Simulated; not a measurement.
# Hf_B in BN: formation energy and charge states

Hf on a B site (Hf_B) in BN (P6₃mc), in a supercell of 128 atoms. The energies are r²SCAN results of an electronic-structure code. Formation energies are given with chemical potentials of the pure elements. For B that is the B-rich limit. Other conditions shift all charge states alike, by an amount that depends on the compounds of Hf too. Each straight piece belongs to one charge state, whose charge is the slope; dots mark the transition levels.

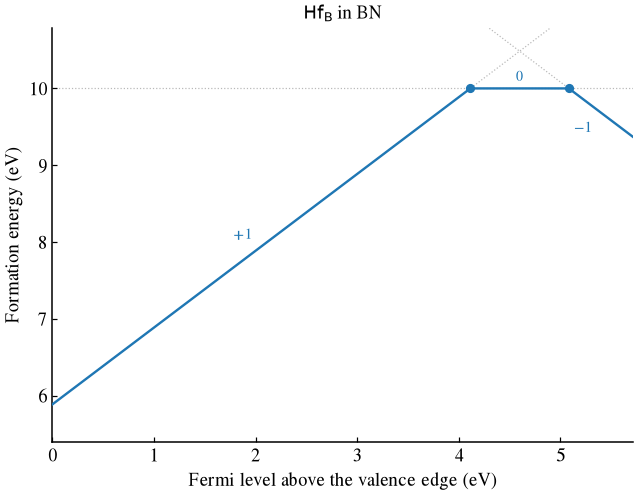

**Which charge state is the lowest with the Fermi level 4.6 eV above the valence edge, and what does the defect cost there?** 0, at 10.00 eV.

**Where is the level ε(+1/0)?** 4.11 eV above the valence edge, which is 1.60 eV below the conduction edge.

**Does it act as a donor or an acceptor when the Fermi level is in the middle of the gap?** As a donor: it is positively charged.

Charge states from +1 to −1 were run. The corrections for finite cell size reach 0.81 eV. The gap is 5.72 eV in r²SCAN, as a rule still less than the measured one. The chemical potential of Hf is that of the pure element; where a compound with the host's elements holds it more firmly, the true limit is lower, which raises all these energies alike and leaves the levels alone.

Unless a measurement is named, the values are calculated.

Wall times in the study that this comes from, which may hold more runs than are used here, all on 4 threads of Arm Neoverse V1, shared host:

| run | level | formula | atoms | charge | k-mesh | cutoff | runs | wall time |
| --- | --- | --- | --- | --- | --- | --- | --- | --- |
| relaxation of atoms | r2SCAN | HfB63N64 | 128 | -1 | 1×1×1 | 500 eV | 1 | 4.9 min |
| relaxation of atoms | r2SCAN, spin-polarised | HfB63N64 | 128 | 0 | 1×1×1 | 500 eV | 1 | 15 min |
| relaxation of atoms | r2SCAN | HfB63N64 | 128 | +1 | 1×1×1 | 500 eV | 1 | 4.5 min |
| relaxation of atoms | r2SCAN, spin-polarised | HfB63N64 | 128 | -1 | 1×1×1 | 500 eV | 1 | 10 min |
| relaxation of atoms | r2SCAN | BN | 16 | 0 | 2×2×2 | 500 eV | 1 | 4.2 s |
| SCF and bands | r2SCAN | BN | 4 | 0 | 12×12×7 | 500 eV | 2 | 4.9 to 5 s each |
| SCF, from a saved state | r2SCAN | HfB63N64 | 128 | -1 | 2×2×2 | 500 eV | 1 | 3.7 min |
| SCF, from a saved state | r2SCAN, spin-polarised | HfB63N64 | 128 | 0 | 2×2×2 | 500 eV | 3 | 8.7 to 24 min each |
| SCF and fields at the nuclei, from a saved state | r2SCAN, spin-polarised | HfB63N64 | 128 | 0 | 2×2×2 | 500 eV | 1 | 10 min |
| SCF, from a saved state | r2SCAN | HfB63N64 | 128 | +1 | 2×2×2 | 500 eV | 1 | 3.7 min |
| SCF and fields at the nuclei, from a saved state | r2SCAN, spin-polarised | HfB63N64 | 128 | -1 | 2×2×2 | 500 eV | 1 | 8 min |
| SCF | r2SCAN | BN | 16 | 0 | 4×4×4 | 500 eV | 1 | 5.6 s |
| place-levels (post-processing) | r2SCAN | HfB63N64 | 128 | 0 | – | – | 1 | 0.68 s |

Each time is that of one step. Some steps read the files of earlier runs, which need not all be listed here.
